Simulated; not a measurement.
O: single-point calculation

System: O (Fm-3m, 1 atom in the cell).
Method: DFT, LDA, PAW with the program's default frozen-core files, scalar-relativistic, no spin polarisation.

Its volume is 0.71 times that of the source entry. It belongs to a series of runs on one base structure; here: volume scaled by 0.711, to set the pressure.

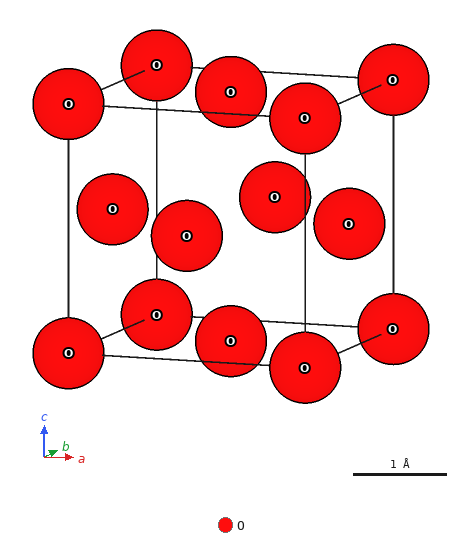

Figure 1. The structure (ball-and-stick view of the cell 4 times as large as that of the calculation, set on its symmetry axes, seen slightly off an axis). An atom can appear more than once, as a periodic image.

Input file
```yaml
crystal:
  lattice:
    - [0.0, 1.3676937866, 1.3676937866]
    - [1.3676937866, 0.0, 1.3676937866]
    - [1.3676937866, 1.3676937866, 0.0]
  atoms:
    - { symbol: O, position: [0.0, 0.0, 0.0] }
kpoints:
  mp_grid: { grid: [21, 21, 21] }
scf:
  occupations: { method: fermi_dirac, width: 0.05 }
hamiltonian:
  xc: lda
  pseudopotentials: { kind: paw }
output:
  forces: true
  stress: true
  eigenvalues: true
```

Machine: 1 thread of Arm Neoverse V2, 112 GiB of memory available, shared host.

Command:
```bash
dft run input.yaml --threads 1 --pin off --max-ram 3584MiB --backend cpu --events-out ev --progress --plain --runs-dir out
```

Output
```
Engine: dft, aarch64-unknown-linux-gnu
Pseudopotentials: kind: paw
Pseudopotential: O, paw, valence charge 6, recommended cutoff 420 eV (normal), O.paw
Functional definition: SPW92
  exchange = slater_x
  correlation = pw_c
Crystal: 1 atoms, lattice volume = 5.117 Å³
Basis set: ecut = 420 eV, 113 PW (Γ)
Bands: 7, of which v1, the nominal top of the filled ones, is band 3 counted from 1 (2 counted from 0)
Symmetry: 48 space group operations
Space group: Fm-3m (ITA 225), of the structure as read, at distance tolerance 1.7e-5 Å
k-points: 286 of 9261
Non-local potential: O, projectors of the file, l = 0: 2, l = 1: 2, l = 2: 1
PAW form: soft (Blöchl's): semilocal exchange-correlation on the pseudo side does not see the compensation charge
PAW frozen core: O, regenerated for the run's functional, and the local potential with it (the file was generated under x = pbe(κ = 0.804, μ = 0.2195149727645171), c = pbe(β = 0.06672455060314922))
PAW one-centre angular grid: O, 110 points (default); XC on 64 Gauss nodes
Initial density: superposition of atomic densities (neutral atoms: chi_scale 0, normalization atom), corrected by the library's trained network
Initial wavefunctions: pseudopotential atomic-orbital guess
Functional: x = slater, c = lda
SCF iter   1: F=—  HF=-549.393236 eV  |F-HF|=—  |Δ(HF+E_count)|=         —  Δρ=2.86e-2  dr2=2.14e-2  ethr=1.77e-3  ⟨swp⟩=5.1  Hψ=14271  notcnv=0
preconditioner: auto → none  [metal: Δε(μ)=0.016 eV  Ē_g=32.574 eV  σ=0.050 eV  W_gap=0.08  n_scr=0 (ndim 8)  ℏωp=40.2 eV  f_vac=0.000  D(μ)=0.65/eV (n_scr^D=14)]
SCF iter   2: F=—  HF=-549.383733 eV  |F-HF|=—  |Δ(HF+E_count)|=   9.50e-3  Δρ=8.40e-3  dr2=1.79e-3  ethr=3.56e-4  ⟨swp⟩=2.0  Hψ=5349  notcnv=0  defer=67
SCF iter   3: F=—  HF=-549.383163 eV  |F-HF|=—  |Δ(HF+E_count)|=   5.70e-4  Δρ=1.63e-3  dr2=2.60e-5  ethr=2.98e-5  ⟨swp⟩=2.7  Hψ=3284  notcnv=0  defer=67
SCF iter   4: F=—  HF=-549.383158 eV  |F-HF|=—  |Δ(HF+E_count)|=   4.91e-6  Δρ=3.91e-4  dr2=3.85e-6  ethr=4.34e-7  ⟨swp⟩=2.3  Hψ=2629  notcnv=0  defer=67
iter 5 did not close the SCF: its close was put off for the readings that it lacked (scf_convergence_deferred on its scf_iter line)
SCF iter   5: F=-549.383156 eV  HF=-549.383156 eV  |F-HF|=1.40e-8  |Δ(HF+E_count)|=   1.79e-6  Δρ=2.81e-5  dr2=2.02e-8  ethr=6.41e-8  ⟨swp⟩=2.1  Hψ=2579  notcnv=0  defer=67
SCF iter   6: F=-549.383156 eV  HF=-549.383156 eV  |F-HF|=4.99e-10  |Δ(HF+E_count)|=   8.08e-9  Δρ=5.09e-6  dr2=6.38e-10  ethr=3.36e-10  ⟨swp⟩=2.0  Hψ=6307  notcnv=0
SCF 1 converged in 6 iterations: F = -549.383156 eV  dr2 = 6.38e-10
  greatest PAW one-centre occupation: 0.917 electrons in one spin orbital (limit 2), on the O atom at site 0 (counted from 0), in its partial waves of l = 0
```

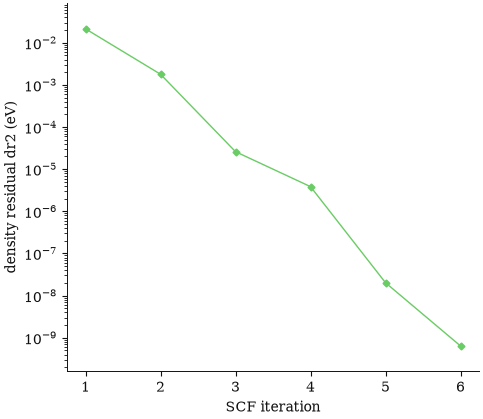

Figure 2. Convergence of the self-consistent field: density residual dr2 against the SCF iteration. The residual falls at every step.

```
SCF converged after 6 iterations
Free energy (F): -549.383156 eV
Harris-Foulkes:  -549.383156 eV  (|F-HF|=4.99e-10)
Internal energy: -549.377648 eV  (E = F + TS)
E sigma→0 (E₀):  -549.380402 eV
Entropy (-TS):   -0.005508 eV (-5.508 meV/atom)
Fermi energy:    13.017773 eV
--- Per-component energies (eV) ---
  E_band       = 21.491293
  E_kinetic    = 174.966228
  E_local      = -169.617717  (includes V_loc(G=0)·N_el)
  E_nonlocal   = 50.985528
  E_hartree    = 46.762706
  E_xc         = -73.090598
  E_vxc        = -93.962555  (∫ρ·V_xc dr)
  E_paw        = -145.040797  (= ΣΔE_a)
  E_vpaw       = -34.407934  (= ΣTr[D̂ρ^β])
  E_aug_tail   = 0.001986  (compensation charges beyond the density's cutoff)
  E_ewald      = -434.441906
  E_core_change = 0.096921  (= ΣΔE_core)
  E_smearing   = -0.005508  (= −TS)
  E_closure    = 0.000000  (closes the sum)
  Σ components = -549.383156   (vs F -549.383156, Δ=0.00e0)
--- Forces (eV/Å), atoms counted from 1 ---
  atom   1  O      0.00000000     0.00000000     0.00000000
  max |Σ_I F_I| component: 3.49e-32 eV/Å
--- Stress (GPa, compression-positive) ---
      143.696368      -0.000000      -0.000000
       -0.000000     143.696368       0.000000
        0.000000      -0.000000     143.696368
  P = ⅓ Tr σ = 143.6964 GPa (1436.964 kbar)
--- Band table (eV; the first three rows and the last of 286) ---
  k-point 0: bands = ["-14.1377", "16.4516", "16.4516", "16.4516", "41.4708", "53.3040", "53.3040"]
  k-point 1: bands = ["-14.0313", "16.1807", "16.4151", "16.4151", "41.5584", "51.9448", "53.4325"]
  k-point 2: bands = ["-13.7130", "15.3917", "16.3112", "16.3112", "41.7990", "49.6910", "53.7587"]
  k-point 285: bands = ["-1.8131", "6.1140", "6.8002", "9.9272", "35.9109", "44.9509", "46.1268"]
```

Summary

```json
{"quantity": "outcome", "value": "converged"}
{"quantity": "space group (tolerance 0.01 Å)", "value": "Fm-3m (225)"}
{"quantity": "electrons treated", "value": "6"}
{"quantity": "free energy", "value": "−549.3832 eV"}
{"quantity": "Fermi energy", "value": "13.018 eV"}
{"quantity": "pressure", "value": "143.70 GPa"}
{"quantity": "largest force (length of the vector)", "value": "under 0.001 eV/Å"}
{"quantity": "wall time", "value": "0.96 s"}
{"quantity": "peak memory", "value": "0.24 GiB"}
```

Notes

The cell is under a pressure of 144 GPa at this level, so it is not at its equilibrium volume.
